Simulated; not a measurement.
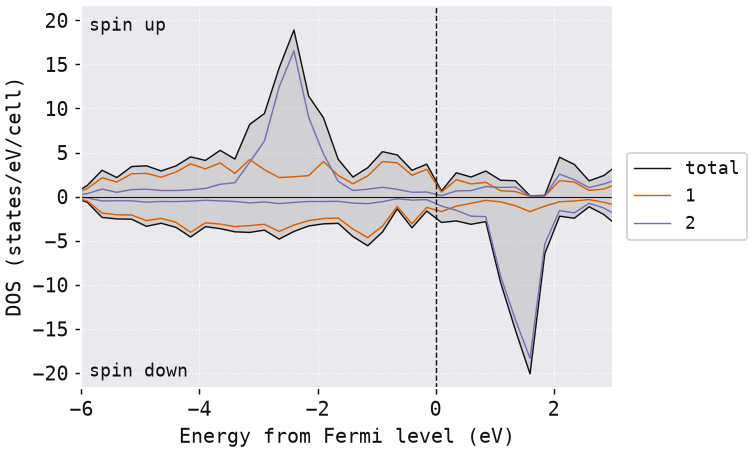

Density of states. Energies are counted from the Fermi level. The partial curves are projected on Löwdin-orthogonalised atomic shells. Spin-down states are drawn negative.

Calculation on CmIr₂, space group P1, 6 atoms in the cell.

DFT with PBE, PAW plane waves, spin-polarised, 4×4×4 k mesh, 420 eV cutoff.

Question: The numbered curves are projections. Which is which? The candidates: Cm, Ir.

Answer: 1 is Ir; 2 is Cm.

Question: What is the density of states at the Fermi level?

Answer: It is a metal. The density of states at the Fermi level is about 4.4 per eV and cell (mean within 0.25 eV), or 0.74 per atom.

The run may have settled in a state above the lowest, so this need not be the ground state. The atoms aren't at rest in this cell (largest force 1.5 eV/Å), so the relaxed material can differ. Spin-orbit coupling is left out, which matters for Cm and Ir.

Run time: the run behind this (6 atoms in its input) took 38 s (wall time) on one thread (processor not recorded). Command: `dft run input.yaml --threads 1 --pin off --max-ram 2560MiB --backend cpu --events-out ev --progress --plain --runs-dir out`. The program was a development build.
